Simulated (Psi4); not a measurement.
**SiHBrF: single-point calculation**

- system: SiHBrF, multiplicity 2, SMILES F[SiH]Br
- method: wB97/def2-TZVPP, UKS, sfX2C (Psi4 1.11)

The geometry comes from this level: PBE0-D4/def2-TZVP.

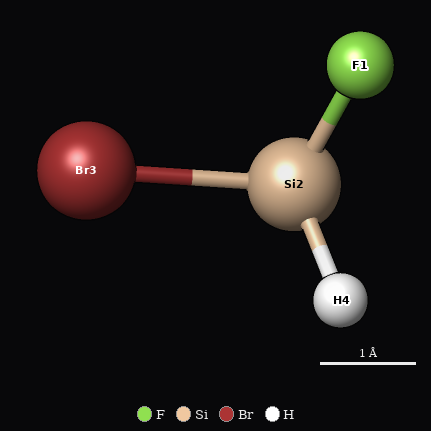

**Figure 1.** The structure as given in the input (ball-and-stick view, seen at an oblique angle; atoms are numbered from 1 in the order of the input). Bond lengths as drawn: Br–Si 2.21 Å, F–Si 1.60 Å and H–Si 1.49 Å.

**The input (calc.in)**
```
memory 1600 mb

molecule m {
  0 2
  F     -2.03617990    -0.53932784     2.03769168
  Si    -0.54764263    -0.48131324    -0.58543715
  Br     3.50015073    -1.21641671     0.13927282
  H     -0.81144840     2.12291833    -1.62988878
  units bohr
}

set globals {
  reference uks
  scf_type pk
  relativistic x2c
}

energy_value, wavefunction = energy('wb97/def2-TZVPP', return_wfn=True)
print_variables()
```

Run as:
```bash
psi4 -i calc.in -o calc.out -n 1
```

**What the program printed**
```
Psi4 1.11 release

Relativistic analytic gradients are not implemented yet, re-routing to finite differences.

   => Loading Basis Set <=

    Name: DEF2-TZVPP
    Role: ORBITAL
    Keyword: BASIS

         ---------------------------------------------------------
                                   SCF
                              UKS Reference
                        1 Threads,   1525 MiB Core
         ---------------------------------------------------------

  ==> Geometry <==

    Molecular point group: c1
    Full point group: C1

    Geometry (in Bohr), charge = 0, multiplicity = 2:

       Center              X                  Y                   Z               Mass
    ------------   -----------------  -----------------  -----------------  -----------------
         F           -3.780861941227     0.387139493727     1.788028007373    18.998403162730
         SI          -2.292324671227     0.445154093727    -0.835100822627    27.976926534650
         BR           1.755468688773    -0.289949376273    -0.110390852627    78.918337600000
         H           -2.556130441227     3.049385663727    -1.879552452627     1.007825032230

  Running in c1 symmetry.

  Rotational constants: A =      0.74251  B =      0.08580  C =      0.07794 [cm^-1]
  Rotational constants: A =  22259.85362  B =   2572.26933  C =   2336.52633 [MHz]
  Nuclear repulsion =  225.521655825685940

  Charge       = 0
  Multiplicity = 2
  Electrons    = 59
  Nalpha       = 30
  Nbeta        = 29

  ==> Algorithm <==

  SCF Algorithm Type is PK.
  DIIS enabled.
  MOM disabled.
  Fractional occupation disabled.
  Guess Type is SAD.
  Energy threshold   = 1.00e-06
  Density threshold  = 1.00e-06
  Integral threshold = 1.00e-12

  ==> Primary Basis <==

  Basis Set: DEF2-TZVPP
    Blend: DEF2-TZVPP
    Number of shells: 47
    Number of basis functions: 135
    Number of Cartesian functions: 154
    Spherical Harmonics?: true
    Max angular momentum: 3

  ==> DFT Potential <==

   => LibXC <=

    Version 7.1.2

   => Composite Functional: WB97 <=

    wB97 GGA Exchange-Correlation Functional

    Deriv               =              1
    GGA                 =           TRUE
    Meta                =          FALSE

    Exchange Hybrid     =          FALSE
    MP2 Hybrid          =          FALSE

   => Exchange-Correlation Functionals <=

    1.0000   wB97 range-separated functional

   => Exact (HF) Exchange <=

    1.0000            HF,LR [omega = 0.4000]

   => LibXC Density Thresholds  <==

    XC_HYB_GGA_XC_WB97:  1.00E-14

   => Molecular Quadrature <=

    Radial Scheme          =       TREUTLER
    Pruning Scheme         =           NONE
    Nuclear Scheme         =       TREUTLER

    Blocking Scheme        =         OCTREE
    BS radius alpha        =              1
    Pruning alpha          =              1
    Radial Points          =             75
    Spherical Points       =            302
    Total Points           =          86418
    Total Blocks           =            709
    Max Points             =            255
    Max Functions          =            133
    Weights Tolerance      =       1.00E-15

   => Loading Basis Set <=

    Name: (DEF2-TZVPP AUX)
    Role: DECON
    Keyword: BASIS_RELATIVISTIC

  ==> Integral Setup <==

  Using integral reordering PK algorithm.
  Sizing the integral batches needed.
  Building batch lookup table.
   Calculation information:
      Number of atoms:                   4
      Number of AO shells:              47
      Number of primitives:             94
      Number of atomic orbitals:       154
      Number of basis functions:       135

      Integral cutoff                 1.00e-12
      Number of threads:                 1

	Batch   1 pq = [       0,    9180] index = [             0,42140790] size =     42140790
  Task number: 2
  Buffer size: 30375000
  Buffer per thread: 2
  We computed 555067 shell quartets total.
  Whereas there are 636756 unique shell quartets.

  Computing range-separated integrals for PK
  wK Task number: 1
  wK Buffer size: 60750000
  wK Buffer per thread: 1
  We computed 528568 wK shell quartets total.
  Whereas there are 636756 wK unique shell quartets.

  ==> DiskJK: Disk-Based J/K Matrices <==

    J tasked:                  Yes
    K tasked:                   No
    wK tasked:                 Yes
    Omega:               4.000E-01
    Memory [MiB]:             1029
    Schwarz Cutoff:          1E-12

  Cached 33.4% of DFT collocation blocks in 0.084 [GiB].

 OEINTS: Using relativistic (X2C) overlap, kinetic, and potential integrals.
         ------------------------------------------------------------
         Spin-Free X2C Integrals at the One-Electron Level (SFX2C-1e)
         ------------------------------------------------------------

  ==> X2C Options <==

    Computational Basis: DEF2-TZVPP
    X2C Basis: (DEF2-TZVPP AUX)
    The X2C Hamiltonian will be computed in the X2C Basis

    Comparing only 135 out of 228 elements of H_Dirac

    The 1-norm of |H_X2C - H_Dirac| is: 487.335258729474

    WARNING: The X2C and Dirac Hamiltonians have substatially different eigenvalues!
             This is probably caused by the recontraction of the basis set.

  Minimum eigenvalue in the overlap matrix is 4.3006521767E-03.
  Reciprocal condition number of the overlap matrix is 9.3794588479E-04.
    Using symmetric orthogonalization.

  ==> Pre-Iterations <==

  SCF Guess: Superposition of Atomic Densities via on-the-fly atomic UHF (no occupation information).

   -------------------------
    Irrep   Nso     Nmo
   -------------------------
     A        135     135
   -------------------------
    Total     135     135
   -------------------------

  ==> Iterations <==

                        Total Energy        Delta E     RMS |[F,P]|

   @UKS iter SAD: -2987.60107345132838   -2.98760e+03   0.00000e+00
   @UKS iter   1: -2989.28103671036570   -1.67996e+00   1.22591e-02 DIIS/ADIIS
   @UKS iter   2: -2989.38886581195857   -1.07829e-01   1.07312e-02 DIIS/ADIIS
   @UKS iter   3: -2989.68395168058487   -2.95086e-01   6.49867e-04 DIIS/ADIIS
   @UKS iter   4: -2989.68583425371844   -1.88257e-03   2.85364e-04 DIIS/ADIIS
   @UKS iter   5: -2989.68633853727124   -5.04284e-04   6.32430e-05 DIIS
   @UKS iter   6: -2989.68639002705049   -5.14898e-05   1.88219e-05 DIIS
   @UKS iter   7: -2989.68640195262287   -1.19256e-05   5.20952e-06 DIIS
   @UKS iter   8: -2989.68640305579402   -1.10317e-06   2.24921e-06 DIIS
   @UKS iter   9: -2989.68640327628736   -2.20493e-07   7.26013e-07 DIIS
  Energy and wave function converged.

  ==> Post-Iterations <==

   Electrons on quadrature grid:
      Nalpha   =   29.9999984456 ; deviation = -1.554e-06
      Nbeta    =   28.9999984287 ; deviation = -1.571e-06
      Ntotal   =   58.9999968743 ; deviation = -3.126e-06

   @Spin Contamination Metric:   2.674507758E-03
   @S^2 Expected:                7.500000000E-01
   @S^2 Observed:                7.526745078E-01
   @S   Expected:                5.000000000E-01
   @S   Observed:                5.000000000E-01

    Orbital Energies [Eh]
    ---------------------

    Alpha Occupied:

       1A   -487.818956     2A    -65.934429     3A    -63.747957
       4A    -56.680740     5A    -56.678418     6A    -56.678229
       7A    -24.528084     8A     -8.903151     9A     -6.607131
      10A     -6.599740    11A     -6.599317    12A     -5.391131
      13A     -3.763780    14A     -3.762973    15A     -3.760298
      16A     -2.666441    17A     -2.664620    18A     -2.664290
      19A     -2.658831    20A     -2.658803    21A     -1.333741
      22A     -0.957865    23A     -0.699955    24A     -0.599483
      25A     -0.589324    26A     -0.577057    27A     -0.487681
      28A     -0.441013    29A     -0.428745    30A     -0.337514

    Alpha Virtual:

      31A      0.079948    32A      0.085868    33A      0.142137
      34A      0.210018    35A      0.234991    36A      0.244816
      37A      0.258195    38A      0.274774    39A      0.303141
      40A      0.309323    41A      0.343997    42A      0.361543
      43A      0.378166    44A      0.402881    45A      0.418344
      46A      0.447015    47A      0.543216    48A      0.571082
      49A      0.573980    50A      0.622247    51A      0.624075
      52A      0.732661    53A      0.764084    54A      0.767846
      55A      0.904027    56A      0.925202    57A      0.959160
      58A      0.979130    59A      1.009164    60A      1.041223
      61A      1.049887    62A      1.057887    63A      1.068316
      64A      1.145044    65A      1.222528    66A      1.237049
      67A      1.259511    68A      1.291094    69A      1.314091
      70A      1.369552    71A      1.426235    72A      1.437415
      73A      1.471344    74A      1.486361    75A      1.529069
      76A      1.543308    77A      1.580039    78A      1.654030
      79A      1.660783    80A      1.689156    81A      1.703377
      82A      1.707403    83A      1.712652    84A      1.724060
      85A      1.770190    86A      1.913965    87A      1.984850
      88A      2.013762    89A      2.180677    90A      2.244754
      91A      2.269585    92A      2.509427    93A      2.563774
      94A      2.688707    95A      2.811368    96A      3.317070
      97A      3.355081    98A      3.419077    99A      3.471599
     100A      3.534413   101A      3.587158   102A      3.712602
     103A      3.824302   104A      4.005193   105A      4.019874
     106A      4.059154   107A      4.108780   108A      4.116580
     109A      4.149140   110A      4.161480   111A      4.179247
     112A      4.500217   113A      4.524741   114A      4.539739
     115A      4.592184   116A      5.026457   117A      5.154352
     118A      6.093539   119A      6.297918   120A      6.500317
     121A      6.853771   122A      6.928096   123A      6.930046
     124A      6.936310   125A      6.953311   126A      7.005413
     127A      7.034382   128A      7.271229   129A      8.336380
     130A      8.358672   131A      8.613371   132A      8.639713
     133A      8.862553   134A     11.216952   135A     55.740758

    Beta Occupied:

       1A   -487.818669     2A    -65.931969     3A    -63.747786
       4A    -56.680330     5A    -56.678112     6A    -56.678040
       7A    -24.526812     8A     -8.902890     9A     -6.606751
      10A     -6.599477    11A     -6.599181    12A     -5.389852
      13A     -3.762203    14A     -3.760285    15A     -3.757463
      16A     -2.665925    17A     -2.664111    18A     -2.663911
      19A     -2.658577    20A     -2.658553    21A     -1.329487
      22A     -0.951870    23A     -0.683569    24A     -0.590595
      25A     -0.581327    26A     -0.562816    27A     -0.472373
      28A     -0.429292    29A     -0.425618

    Beta Virtual:

      30A     -0.054931    31A      0.088722    32A      0.096103
      33A      0.151691    34A      0.215354    35A      0.238121
      36A      0.257521    37A      0.272143    38A      0.284027
      39A      0.309057    40A      0.315728    41A      0.352899
      42A      0.364212    43A      0.387654    44A      0.410279
      45A      0.428770    46A      0.451728    47A      0.544522
      48A      0.571783    49A      0.575650    50A      0.620906
      51A      0.626886    52A      0.732708    53A      0.768398
      54A      0.770717    55A      0.908375    56A      0.931690
      57A      0.961788    58A      0.981974    59A      1.009752
      60A      1.043353    61A      1.049100    62A      1.057954
      63A      1.066771    64A      1.139268    65A      1.237369
      66A      1.248587    67A      1.272829    68A      1.301367
      69A      1.322514    70A      1.371515    71A      1.430350
      72A      1.439443    73A      1.474484    74A      1.490866
      75A      1.534324    76A      1.547091    77A      1.583886
      78A      1.658162    79A      1.665142    80A      1.692679
      81A      1.707651    82A      1.710611    83A      1.714374
      84A      1.728194    85A      1.777676    86A      1.919678
      87A      1.989456    88A      2.021735    89A      2.183647
      90A      2.248456    91A      2.273412    92A      2.514109
      93A      2.567463    94A      2.691156    95A      2.822281
      96A      3.324374    97A      3.360118    98A      3.430418
      99A      3.483119   100A      3.542783   101A      3.594122
     102A      3.715942   103A      3.833557   104A      4.014537
     105A      4.030517   106A      4.070105   107A      4.110563
     108A      4.119625   109A      4.151430   110A      4.163020
     111A      4.181010   112A      4.505315   113A      4.532988
     114A      4.551902   115A      4.598557   116A      5.031368
     117A      5.161117   118A      6.100096   119A      6.302636
     120A      6.505183   121A      6.855986   122A      6.931345
     123A      6.933155   124A      6.940140   125A      6.956672
     126A      7.010100   127A      7.036720   128A      7.275629
     129A      8.342329   130A      8.364647   131A      8.620757
     132A      8.643948   133A      8.867920   134A     11.221589
     135A     55.743688

    Final Occupation by Irrep:
              A
    DOCC [    29 ]
    SOCC [     1 ]
    NA   [    30 ]
    NB   [    29 ]

  @UKS Final Energy: -2989.68640327628736

   => Energetics <=

    Nuclear Repulsion Energy =            225.5216558256859400
    One-Electron Energy =               -4601.7973604345734202
    Two-Electron Energy =                1497.6396754958695965
    DFT Exchange-Correlation Energy =    -111.0503741632693533
    Empirical Dispersion Energy =           0.0000000000000000
    VV10 Nonlocal Energy =                  0.0000000000000000
    Total Energy =                      -2989.6864032762869101

  UHF NO Occupations:
  HONO-2 :   28  A 1.9996392
  HONO-1 :   29  A 1.9992068
  HONO-0 :   30  A 1.0000000
  LUNO+0 :   31  A 0.0007932
  LUNO+1 :   32  A 0.0003608
  LUNO+2 :   33  A 0.0001129
  LUNO+3 :   34  A 0.0000335

Computation Completed

Properties will be evaluated at   0.000000,   0.000000,   0.000000 [a0]

Properties computed using the SCF density matrix

 Multipole Moments:

 ------------------------------------------------------------------------------------
     Multipole            Electronic (a.u.)      Nuclear  (a.u.)        Total (a.u.)
 ------------------------------------------------------------------------------------

 L = 1.  Multiply by 2.5417464519 to convert [e a0] to [Debye]
 Dipole X            :          7.0983168           -7.2350292           -0.1367124
 Dipole Y            :         -2.4881789            2.6175702            0.1293914
 Dipole Z            :          0.9008143           -1.3423917           -0.4415774
 Magnitude           :                                                    0.4800240

 ------------------------------------------------------------------------------------

	total time  =         23 seconds =       0.38 minutes

  Variable Map:
  ----------------------------------------------------------------------------
  "CURRENT ENERGY"              =>   -2989.686403276287
  "CURRENT REFERENCE ENERGY"    =>   -2989.686403276287
  "DD SOLVATION ENERGY"         =>       0.000000000000
  "DFT FUNCTIONAL TOTAL ENERGY" =>   -2989.686403276287
  "DFT TOTAL ENERGY"            =>   -2989.686403276287
  "DFT VV10 ENERGY"             =>       0.000000000000
  "DFT XC ENERGY"               =>    -111.050374163269
  "GRID ELECTRONS ALPHA"        =>      29.999998445562
  "GRID ELECTRONS BETA"         =>      28.999998428705
  "GRID ELECTRONS TOTAL"        =>      58.999996874267
  "NUCLEAR REPULSION ENERGY"    =>     225.521655825686
  "ONE-ELECTRON ENERGY"         =>   -4601.797360434573
  "PCM POLARIZATION ENERGY"     =>       0.000000000000
  "PE ENERGY"                   =>       0.000000000000
  "SCF ITERATION ENERGY"        =>   -2989.686403276287
  "SCF ITERATIONS"              =>       9.000000000000
  "SCF TOTAL ENERGY"            =>   -2989.686403276287
  "TWO-ELECTRON ENERGY"         =>    1497.639675495870
  "XC GRID RADIAL POINTS"       =>      75.000000000000
  "XC GRID SPHERICAL POINTS"    =>     302.000000000000
  "XC GRID TOTAL POINTS"        =>   86418.000000000000

  Array Variable Map:
  ----------------------------------------------------------------------------
  "CURRENT DIPOLE"              =>      -0.136712394037 ... -0.441577413185 1 by 3
  "SCF DIPOLE"                  =>      -0.136712394037 ... -0.441577413185 1 by 3
  "SCF TOTAL ENERGIES"          =>   -2987.601073451328 ... -2989.686403276287 1 by 10

    Psi4 run time: 0:00:23.56
```

**Key numbers**

- outcome: converged
- total energy: −2989.686403 hartree
- basis functions: 135
- ⟨S²⟩: 0.753
- dipole moment: 1.22 D
- hardware: 1 thread of Intel Xeon (Sapphire Rapids), 16 GiB of memory available, shared host
- wall time: 25 s
- peak memory: 1.1 GiB
